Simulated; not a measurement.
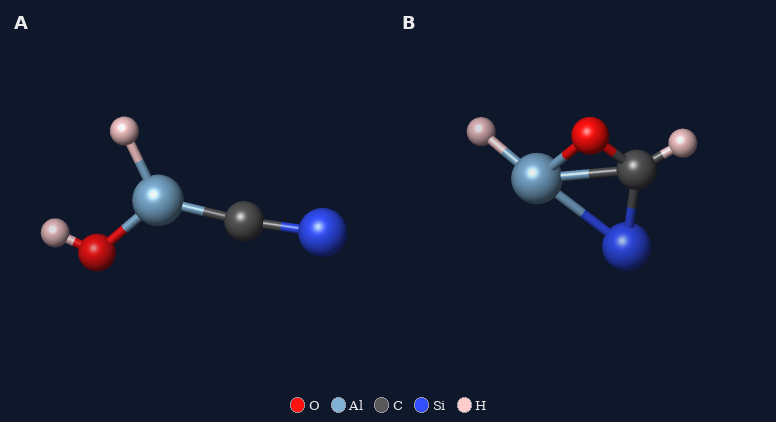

2 stationary structures of one formula. Charge −1, singlet. Geometries: PBE0-D4/def2-TZVPD. Electronic energies: RHF-CCSD(T) (frozen core)/def2-TZVPPD, without zero-point energy. No frequency run is at hand to confirm each as a minimum.

**Rank them by energy, lowest first.**

A is lowest (Cs); B lies 0.944 eV above it (C1).

Run times: of two timed runs behind this (CCSD(T)/def2-TZVPPD), the shorter took 60 s of wall time and the longer 64 s, on 2 threads of Arm Neoverse V2. Shared hosts; development build.
